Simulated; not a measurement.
## Run report: Ga₄P₄CO, single-point calculation

System: Ga₄P₄CO (slab, 10 atoms in the cell).
Method: DFT PBE+D3(BJ), scalar-relativistic, plane waves, PAW, PAW set soft_1, no spin polarisation.

Figures and captions count atoms from 1; the log counts them from 0 in places.

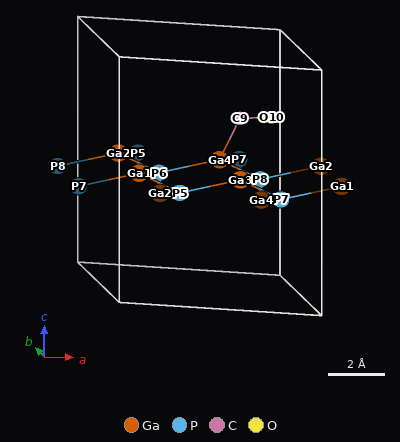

*The structure (ball-and-stick view of the cell of the calculation, with the vacuum cut short, seen slightly off an axis; neighbours outside the cell are drawn fainter; atoms are numbered from 1 in the order of the input). An atom can appear more than once, as a periodic image.*

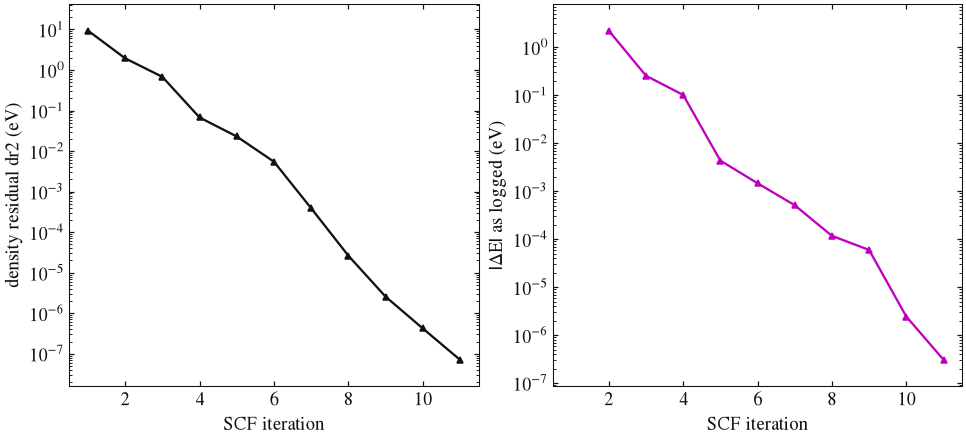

*Convergence of the self-consistent field: density residual dr2 and size of the energy change against the SCF iteration.*

The residual falls at every step.

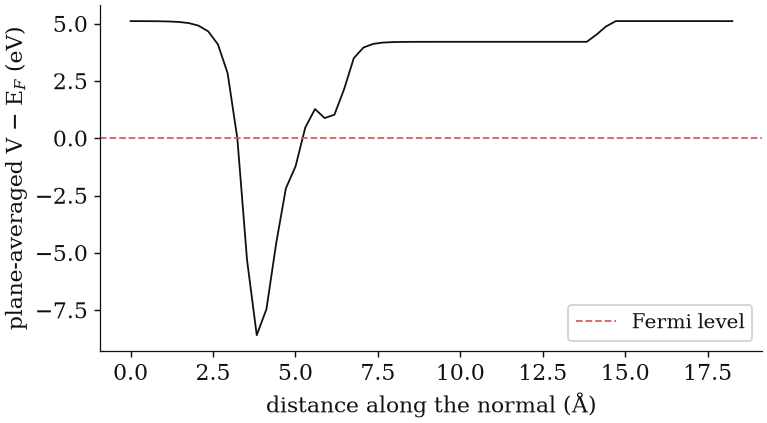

*Plane average of the electrostatic potential energy of an electron across the cell, from the Fermi level.*

The vacuum level lies 4.21 eV above the Fermi level on the upper side and 5.12 eV on the lower.

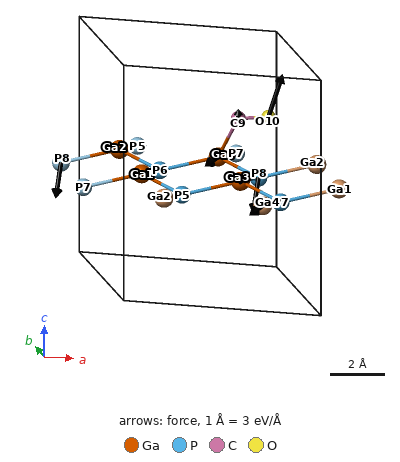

*Forces on the atoms as black arrows (ball-and-stick view of the cell of the calculation, with the vacuum cut short, seen slightly off an axis; neighbours outside the cell are drawn fainter; atoms are numbered from 1 in the order of the input); the smallest are left out.*

The largest act on O10 (5.12 eV/Å); P8 (4.39 eV/Å); Ga4 (2.22 eV/Å). The geometry is not a stationary point of this energy.

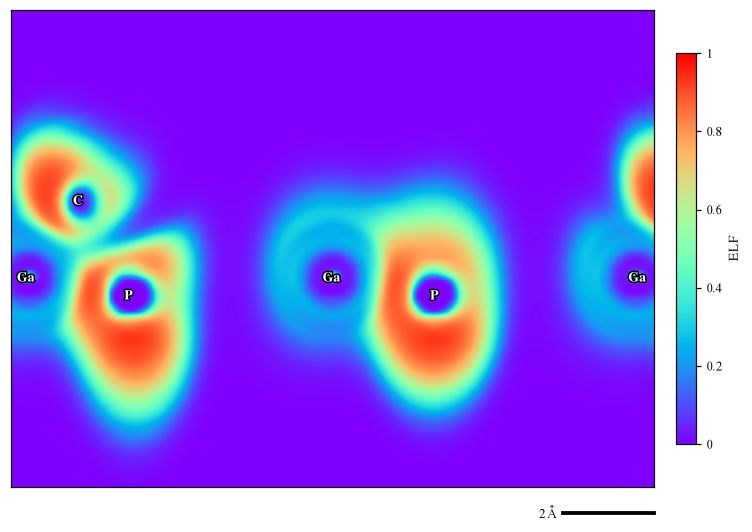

*Electron localisation function on the (110) plane of the calculation cell, a cut from vacuum to vacuum.*

Atoms in the plane: Ga, P and C. Ga–C (2.03 Å): the ELF is about 0.35 at the midpoint. Ga–P (2.28 Å): the ELF is about 0.75 at the midpoint. The strong features right at Ga lie inside the PAW spheres (semicore, d or f shells) and say nothing about bonding. The fields are those of the smooth PAW valence density.

The input that produced these results follows, with the program's output.

**The input**
```yaml
crystal:
  lattice:
    - [7.7624158695, 0.0, 0.0]
    - [-3.8812079347, 6.7224493377, 0.0]
    - [0.0, 0.0, 18.3968054313]
  atoms:
    - { symbol: Ga, position: [0.1666666667, 0.3333333333, 0.2389983113] }
    - { symbol: Ga, position: [0.1666666667, 0.8333333333, 0.2389983113] }
    - { symbol: Ga, position: [0.6666666667, 0.3333333333, 0.2389983113] }
    - { symbol: Ga, position: [0.6666666667, 0.8333333333, 0.2389983113] }
    - { symbol: P, position: [0.3333333333, 0.1666666667, 0.2174290539] }
    - { symbol: P, position: [0.3333333333, 0.6666666667, 0.2174290539] }
    - { symbol: P, position: [0.8333333333, 0.1666666667, 0.2174290539] }
    - { symbol: P, position: [0.8333333333, 0.6666666667, 0.2174290539] }
    - { symbol: C, position: [0.75, 0.75, 0.3308620866] }
    - { symbol: O, position: [0.9225561535, 0.8362780768, 0.3308620866] }
basis:
  ecutwfc: 420
kpoints:
  mp_grid: { grid: [6, 6, 1] }
hamiltonian:
  xc: pbe
  pseudopotentials: { kind: paw, paw: { folder: soft_1 } }
  dispersion: d3bj
scf:
  occupations: { method: gaussian, width: 0.05 }
output:
  forces: true
  eigenvalues: true
  write_density: true
  write_potential: true
  elf: true
  volumetric_format: npy
efield:
  axis: 3
  dipole_correction: true
  ramp_width: 0.04
```

Launched with:
```bash
dft run input.yaml --threads 1 --pin off --max-ram 3072MiB --backend cpu --events-out ev --progress --plain --runs-dir out
```

**What the program printed**
```
Engine: dft, aarch64-unknown-linux-gnu
Pseudopotentials: kind: paw
Pseudopotential: Ga, paw, valence charge 13, recommended cutoff 420 eV (normal), [file]
Pseudopotential: P, paw, valence charge 5, recommended cutoff 420 eV (normal), [file]
Pseudopotential: C, paw, valence charge 4, recommended cutoff 420 eV (normal), [file]
Pseudopotential: O, paw, valence charge 6, recommended cutoff 420 eV (normal), [file]
Functional definition: PBE
  parameter kappa = 0.804
  parameter beta = 0.06672455060314922
  exchange = pbe_x(kappa = kappa, mu = beta*pi^2/3)
  correlation = pbe_c(beta = beta)
Crystal: 10 atoms, lattice volume = 959.990 Å³
Basis set: ecut = 420 eV, 18751 PW (Γ), exchange–correlation on 108×108×250 points (8 copies of the dense FFT grid, shifted against one another)
Bands: 51, of which v1, the nominal top of the filled ones, is band 41 counted from 1 (40 counted from 0)
Symmetry: 1 space group operations
Space group: P1 (ITA 1), of the structure as read, at distance tolerance 9.9e-5 Å
k-points: 20 of 36 (time reversal used)
Non-local potential: Ga, projectors of the file, l = 0: 2, l = 1: 2, l = 2: 3, l = 3: 1
Non-local potential: P, projectors of the file, l = 0: 2, l = 1: 2, l = 2: 1
Non-local potential: C, projectors of the file, l = 0: 2, l = 1: 2, l = 2: 1
Non-local potential: O, projectors of the file, l = 0: 2, l = 1: 2, l = 2: 1
PAW form: soft (Blöchl's): semilocal exchange-correlation on the pseudo side does not see the compensation charge
PAW one-centre angular grid: Ga, 590 points (default); XC on 64 Gauss nodes
PAW one-centre angular grid: P, 110 points (default); XC on 64 Gauss nodes
PAW one-centre angular grid: C, 110 points (default); XC on 64 Gauss nodes
PAW one-centre angular grid: O, 110 points (default); XC on 64 Gauss nodes
Initial density: superposition of atomic densities (neutral atoms: chi_scale 0, normalization atom)
Initial wavefunctions: pseudopotential atomic-orbital guess
Functional: x = pbe(κ = 0.804, μ = 0.2195149727645171), c = pbe(β = 0.06672455060314922)
SCF iter   1: F=—  HF=-18972.492193 eV  |F-HF|=—  |Δ(HF+E_count)|=         —  Δρ=2.93e-2  dr2=9.36e0  ethr=3.10e-3  p=0.000 e·Å  D=1.02e-6 V/Å  ΔV_dip=-0.00 eV  dr2_dipole=1.15e-1  V_vac-E_F(+/−)=6.31/6.31 eV  ⟨swp⟩=8.5  Hψ=5017  notcnv=0  defer=8
efield: sawtooth ramp at fractional position 0.7541 (placed from the atoms, in the widest stretch of the axis that holds none; the zero of the levels goes with the place), width 0.0400; the density the first Hamiltonian is built on has a dipole p = 0.000 e·Å; the dipole correction subtracts the counter field D = 1.02e-6 V/Å, which shifts the + side's vacuum level by -0.00 eV against the − side's; the planar-averaged density in the ramp window peaks in size at 2.1e-6 e/Å³
preconditioner: auto → Resta (q_TF=auto, 1.811 Å⁻¹)  ε∞=1.7  [insulator: Δε(μ)=0.796 eV  Ē_g=12.650 eV  σ=0.050 eV  W_gap=1.00  n_scr=94 (ndim 8)  ℏωp=10.7 eV  f_vac=0.709  D(μ)=0.00/eV (n_scr^D=0)  ε∞_Penn≈1.7  vacuum switching on, ρ_ref=1.2e-2 e/Å³]
SCF iter   2: F=—  HF=-18970.285313 eV  |F-HF|=—  |Δ(HF+E_count)|=    2.21e0  Δρ=1.58e-2  dr2=1.94e0  ethr=3.10e-3  p=0.354 e·Å  D=6.67e-2 V/Å  ΔV_dip=-1.23 eV  dr2_dipole=3.52e-2  V_vac-E_F(+/−)=4.45/5.68 eV  ⟨swp⟩=3.1  Hψ=2332  notcnv=0  defer=66
SCF iter   3: F=—  HF=-18970.031197 eV  |F-HF|=—  |Δ(HF+E_count)|=   2.54e-1  Δρ=8.68e-3  dr2=6.77e-1  ethr=2.37e-3  p=0.191 e·Å  D=3.60e-2 V/Å  ΔV_dip=-0.66 eV  dr2_dipole=6.68e-3  V_vac-E_F(+/−)=4.62/5.28 eV  ⟨swp⟩=3.0  Hψ=2279  notcnv=0  defer=58
SCF iter   4: F=—  HF=-18969.929800 eV  |F-HF|=—  |Δ(HF+E_count)|=   1.01e-1  Δρ=2.82e-3  dr2=6.74e-2  ethr=8.25e-4  p=0.228 e·Å  D=4.29e-2 V/Å  ΔV_dip=-0.79 eV  dr2_dipole=2.44e-3  V_vac-E_F(+/−)=4.37/5.16 eV  ⟨swp⟩=2.0  Hψ=1924  notcnv=0  defer=58
SCF iter   5: F=—  HF=-18969.925465 eV  |F-HF|=—  |Δ(HF+E_count)|=   4.33e-3  Δρ=1.22e-3  dr2=2.29e-2  ethr=8.21e-5  p=0.281 e·Å  D=5.30e-2 V/Å  ΔV_dip=-0.98 eV  dr2_dipole=2.38e-3  V_vac-E_F(+/−)=4.22/5.20 eV  ⟨swp⟩=3.0  Hψ=2215  notcnv=0  defer=62
SCF iter   6: F=—  HF=-18969.924001 eV  |F-HF|=—  |Δ(HF+E_count)|=   1.46e-3  Δρ=6.10e-4  dr2=5.46e-3  ethr=2.79e-5  p=0.252 e·Å  D=4.74e-2 V/Å  ΔV_dip=-0.87 eV  dr2_dipole=4.91e-4  V_vac-E_F(+/−)=4.22/5.10 eV  ⟨swp⟩=2.0  Hψ=1866  notcnv=0  defer=62
SCF iter   7: F=—  HF=-18969.923493 eV  |F-HF|=—  |Δ(HF+E_count)|=   5.08e-4  Δρ=2.11e-4  dr2=3.89e-4  ethr=6.66e-6  p=0.259 e·Å  D=4.88e-2 V/Å  ΔV_dip=-0.90 eV  dr2_dipole=1.87e-5  V_vac-E_F(+/−)=4.22/5.11 eV  ⟨swp⟩=2.0  Hψ=998  notcnv=0  defer=62
SCF iter   8: F=—  HF=-18969.923610 eV  |F-HF|=—  |Δ(HF+E_count)|=   1.17e-4  Δρ=5.41e-5  dr2=2.63e-5  ethr=4.74e-7  p=0.260 e·Å  D=4.91e-2 V/Å  ΔV_dip=-0.90 eV  dr2_dipole=1.73e-7  V_vac-E_F(+/−)=4.21/5.12 eV  ⟨swp⟩=2.0  Hψ=1461  notcnv=0  defer=62
SCF iter   9: F=—  HF=-18969.923551 eV  |F-HF|=—  |Δ(HF+E_count)|=   5.94e-5  Δρ=1.72e-5  dr2=2.57e-6  ethr=3.20e-8  p=0.261 e·Å  D=4.91e-2 V/Å  ΔV_dip=-0.90 eV  dr2_dipole=5.31e-9  V_vac-E_F(+/−)=4.21/5.12 eV  ⟨swp⟩=2.0  Hψ=1833  notcnv=0  defer=62
SCF iter  10: F=—  HF=-18969.923553 eV  |F-HF|=—  |Δ(HF+E_count)|=   2.43e-6  Δρ=6.98e-6  dr2=4.23e-7  ethr=3.13e-9  p=0.261 e·Å  D=4.91e-2 V/Å  ΔV_dip=-0.90 eV  dr2_dipole=2.84e-10  V_vac-E_F(+/−)=4.21/5.12 eV  ⟨swp⟩=2.0  Hψ=1758  notcnv=0  defer=62
SCF iter  11: F=-18969.923554 eV  HF=-18969.923554 eV  |F-HF|=2.06e-8  |Δ(HF+E_count)|=   3.07e-7  Δρ=2.29e-6  dr2=7.13e-8  ethr=1.22e-10  p=0.261 e·Å  D=4.91e-2 V/Å  ΔV_dip=-0.90 eV  dr2_dipole=1.01e-9  V_vac-E_F(+/−)=4.21/5.12 eV  ⟨swp⟩=25.2  Hψ=9596  notcnv=0
SCF 1 converged in 11 iterations: F = -18969.923554 eV  dr2 = 7.13e-8
  greatest PAW one-centre occupation: 0.995 electrons in one spin orbital (limit 2), on the Ga atom at site 1 (counted from 0), in its partial waves of l = 2
WARN: The output density's exchange-correlation potential varies sharply where the density is thin. Do not read a vacuum level from v_tot or v_xc, or from such a field of the output density. On a cell that repeats whose density bears no net charge and no dipole along the vacuum's axis use v_es (v_loc + v_h of the components); under efield.dipole_correction with no amplitude use v_es + v_field, which holds any external_charges[].barrier, or the levels of the report's work_function block, which leave it out; under a non-zero efield.amplitude the vacuum is tilted and has no level; on a cell that repeats and bears such a dipole with no correction it is tilted too, and efield.dipole_correction with no amplitude gives each side of its ramp a level where efield: is served; in a cell that repeats whose density bears a net charge (total_charge, or a fill off its count) it is curved and has none; of a slab under crystal.periodic whose density bears no net charge use v_es, which has a level on each side, short of where the two are joined; of another it falls or rises all the way out and has none; of a slab beside external_charges read slab_vacuum_level instead, which it has where they leave it neutral. The grid or the basis barely resolves most such structure, and the values can differ between equally converged runs; as a rule a tighter scf.convergence.dr2_threshold does not remove it. Where the density itself ripples (under the LDA too) a higher basis.ecutwfc lessens it. The files hold the spikes' plane waves up to the density's cutoff. Files: v_tot_of_output_density and the like, and their columns of v_z.tsv (output.write_potential); v_xc_of_output_density and the like, and their columns of v_comp_z.tsv (output.write_potential_components). Measured: with its Gaussian average of σ = 0.25 Å subtracted twice, the exchange-correlation potential is over 0.1 eV at 7 of the grid points where the equally averaged density (valence and model cores) is under 1e-3 e/Å³, and 0.162 eV at the most among them, at an averaged density of 9.1e-8 e/Å³. The input density's (outcome.potential() and, of a run that writes arrays, v_tot and v_xc) is over 0.1 eV, so measured, at 4 points of its own thin density, 0.143 eV at the most. See output.write_potential in the manual, Limitations
SCF converged after 11 iterations
Free energy (F): -18969.923554 eV
Harris-Foulkes:  -18969.923554 eV  (|F-HF|=2.06e-8)
Internal energy: -18969.923554 eV  (E = F + TS)
E sigma→0 (E₀):  -18969.923554 eV
Fermi energy:    -2.364780 eV
Dipole field:    D = 0.049127 V/Å  (p = 0.260631 e·Å, saw-weighted, corrected)
Work function:   Φ+ = 4.2117 eV   Φ− = 5.1155 eV
Levels:          The Fermi level and band energies are counted from a zero that moves with the ramp; work functions are not
--- Per-component energies (eV) ---
  E_band       = -1078.771423
  E_kinetic    = 969.557170
  E_local      = -33923.774516  (includes V_loc(G=0)·N_el)
  E_nonlocal   = -164.421256
  E_hartree    = 17174.177175
  E_xc         = -657.862847
  E_vxc        = -608.890384  (∫ρ·V_xc dr)
  E_paw        = -10456.984327  (= ΣΔE_a)
  E_vpaw       = -1701.768779  (= ΣTr[D̂ρ^β])
  E_aug_tail   = -0.000036  (compensation charges beyond the density's cutoff)
  E_efield     = 0.006402  (sawtooth field / dipole correction)
  E_vefield    = 2.177200  (∫n·V_field dr)
  E_ewald      = 8090.623387
  E_disp       = -1.244706  (pairwise vdW)
  E_smearing   = -0.000000  (= −TS)
  E_closure    = 0.000000  (closes the sum)
  Σ components = -18969.923554   (vs F -18969.923554, Δ=0.00e0)
--- Forces (eV/Å), atoms counted from 1 ---
  atom   1  Ga    -0.01203092     0.01138736     0.02359013
  atom   2  Ga     0.58563592     0.08074916    -0.25965829
  atom   3  Ga     0.08140782     0.27358949    -0.30720691
  atom   4  Ga    -1.72334912     0.39773843    -1.34398638
  atom   5  P     -0.06229767     0.02458578    -0.03308693
  atom   6  P     -0.20180258    -0.07935442    -0.20198242
  atom   7  P      0.02926704     0.02660058    -0.10724865
  atom   8  P      0.18262523    -2.57732468    -3.55427686
  atom   9  C      0.04234140    -0.08401308     1.16126954
  atom  10  O      1.07825836     1.92605569     4.62255290
  max |Σ_I F_I| component: 5.55e-5 eV/Å
--- Band table (eV; the first three rows and the last of 20) ---
  k-point 0: bands = ["-27.1314", "-17.8781", "-17.8001", "-17.7880", "-17.7331", "-17.6944", "-17.6579", "-17.6410", "-17.6344", "-17.5904", "-17.5683", "-17.5604", "-17.5221", "-17.5173", "-17.4615", "-17.4517", "-17.4463", "-17.4297", "-17.4135", "-17.3629", "-17.3543", "-14.4785", "-13.2384", "-12.8454", "-12.4737", "-12.2872", "-10.7588", "-9.7547", "-9.3076", "-9.2741", "-8.7456", "-7.8177", "-5.2333", "-5.0948", "-5.0342", "-4.7385", "-3.7162", "-3.6441", "-3.5606", "-3.5282", "-2.6272", "-2.1517", "-1.4551", "-1.2399", "-1.0258", "-0.7782", "-0.4937", "-0.2088", "0.4376", "0.8496", "1.4675"]
  k-point 1: bands = ["-27.1314", "-17.8777", "-17.7996", "-17.7870", "-17.7316", "-17.6926", "-17.6576", "-17.6402", "-17.6341", "-17.5893", "-17.5689", "-17.5606", "-17.5233", "-17.5187", "-17.4621", "-17.4524", "-17.4470", "-17.4306", "-17.4139", "-17.3632", "-17.3546", "-14.4232", "-13.2837", "-12.8841", "-12.5928", "-12.2928", "-10.6686", "-9.7747", "-9.2219", "-9.0708", "-8.6242", "-7.7763", "-5.4481", "-5.3281", "-5.0620", "-4.8095", "-4.2644", "-3.8423", "-3.6777", "-3.5213", "-2.6857", "-2.0364", "-1.1858", "-0.8528", "-0.8033", "-0.5911", "-0.1798", "0.0785", "0.5478", "0.9653", "1.5568"]
  k-point 2: bands = ["-27.1314", "-17.8768", "-17.7988", "-17.7848", "-17.7285", "-17.6888", "-17.6573", "-17.6386", "-17.6335", "-17.5864", "-17.5715", "-17.5602", "-17.5258", "-17.5219", "-17.4634", "-17.4539", "-17.4483", "-17.4324", "-17.4147", "-17.3637", "-17.3553", "-14.2777", "-13.4341", "-12.9930", "-12.7420", "-12.2853", "-10.5223", "-9.8150", "-9.0687", "-8.7601", "-8.1422", "-7.5907", "-5.9773", "-5.8459", "-5.5954", "-4.8576", "-4.6216", "-4.1538", "-3.8952", "-3.5129", "-2.7466", "-1.9065", "-0.9558", "-0.5733", "-0.4693", "-0.2444", "0.5138", "0.9761", "1.1229", "1.3138", "1.8948"]
  k-point 19: bands = ["-27.1314", "-17.8765", "-17.7902", "-17.7817", "-17.7337", "-17.6908", "-17.6581", "-17.6410", "-17.6369", "-17.5866", "-17.5726", "-17.5544", "-17.5257", "-17.5189", "-17.4586", "-17.4557", "-17.4473", "-17.4312", "-17.4243", "-17.3647", "-17.3556", "-14.1332", "-13.6637", "-13.0639", "-12.6168", "-12.3619", "-10.4448", "-9.7683", "-8.9417", "-8.6722", "-8.1414", "-6.9551", "-6.5913", "-6.1412", "-6.0598", "-4.6265", "-4.4552", "-4.4238", "-4.1445", "-3.5682", "-2.6069", "-1.9189", "-0.8198", "-0.4188", "-0.3560", "0.1133", "0.5159", "0.7901", "1.9169", "2.1974", "2.3019"]
```

**Results in brief**

| quantity | value |
| --- | --- |
| outcome | converged |
| electrons treated | 82 |
| free energy | −18969.9236 eV |
| work function, top face | 4.21 eV |
| work function, bottom face | 5.12 eV |
| Fermi energy | −2.365 eV |
| gap on the k-point mesh | 0.43 eV |
| work function (upper face) | 4.21 eV |
| largest force (length of the vector) | 5.123 eV/Å |
| hardware | 1 thread of Arm Neoverse V2, 24 GiB of memory available, shared host |
| wall time | 2.2 min |
| peak memory | 1.2 GiB |

**Notes**

Warnings of the run: the exchange-correlation potential is rough where the density is thin.
